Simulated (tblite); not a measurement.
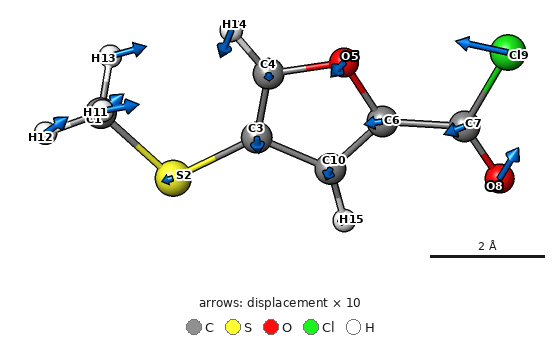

A relaxation of C6H5ClO2S. The starting structure is drawn; blue arrows show the displacements, magnified 10 times. The two geometries are superimposed by the best rigid fit.

The picture is a ball-and-stick view, seen at a tilt.

Theory: GFN2-xTB geometry optimisation, gas phase in tblite. 

What did the optimiser do to the structure, and how much energy did it gain?

Answer. The atom that moves furthest after the best rigid fit is Cl9 (0.096 Å). By element the largest moves are Cl 0.096 Å, O 0.075 Å, H 0.071 Å, C 0.062 Å, S 0.023 Å. Near-neighbour distances that change, for instance: C7–O8 1.223 → 1.191 Å, O5–C6 1.380 → 1.349 Å, C4–O5 1.364 → 1.334 Å, C10–H15 1.091 → 1.070 Å. Among the angles between lasting bonds that change: C6–C7–O8 121.7° → 127.3°, S2–C1–H12 109.0° → 106.0°, O8–C7–Cl9 123.6° → 120.7°. After 34 geometry steps the energy has fallen by 3.15 kcal/mol. The run took 0.3 s on 1 thread of Arm Neoverse V1 (shared host).
